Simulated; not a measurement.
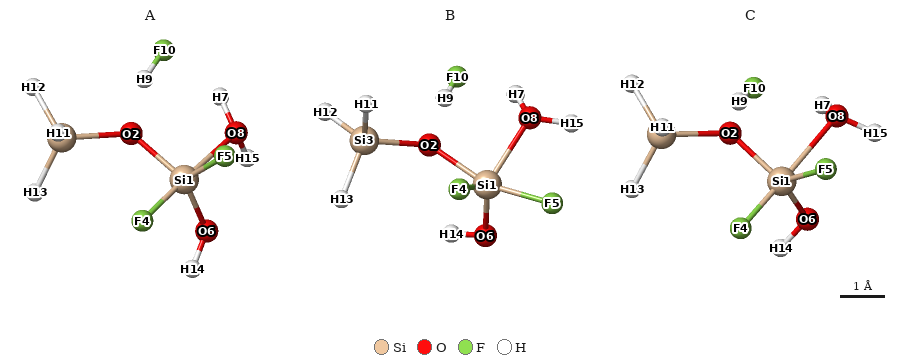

3 geometries from one relaxation of Si2H7O3F3 (started from a transition state, displaced along its imaginary mode), in shuffled order. Style: ball-and-stick. Shown at a tilt.

Level of theory: RKS PBE0-D4/def2-TZVP. Set-up: force threshold 0.005 eV/Å; at most 200 steps.

Order the frames from highest to lowest energy.

Answer. B, C, A. They are steps 0, 30, 51, at +282.4 kJ/mol, +15.7 kJ/mol relative to the last. The atom that moves furthest after the best rigid fit is H15 (1.66 Å). Largest moves by element: H 1.66 Å, F 1.44 Å, O 0.77 Å, Si 0.16 Å. Among the contacts that change: H9–F10 0.735 → 0.965 Å, Si1–O8 1.876 → 2.014 Å, H7–O8 0.893 → 0.980 Å, Si1–F5 1.643 → 1.584 Å. Among the angles between lasting bonds that change: F4–Si1–O8 118.7° → 176.6°, O2–Si1–F5 162.7° → 113.9°, O6–Si1–O8 115.9° → 79.9°. Among other motions, groups turn about Si1–O6 by about 90°. The energy falls by 282.4 kJ/mol in 45 accepted moves (51 points after the start). Largest force component: 21 eV/Å at the start, 0.0042 eV/Å at the end. The line search rejected the trial steps at points 7, 10, 19, 20, 27, 34 of the run, counted from 0. The run took about 50 s of wall time on a shared GPU.

Hardware used: one NVIDIA H100 GPU, with 4 threads of AMD EPYC 7R13. The host and GPU were shared with other jobs. The program was a development build.
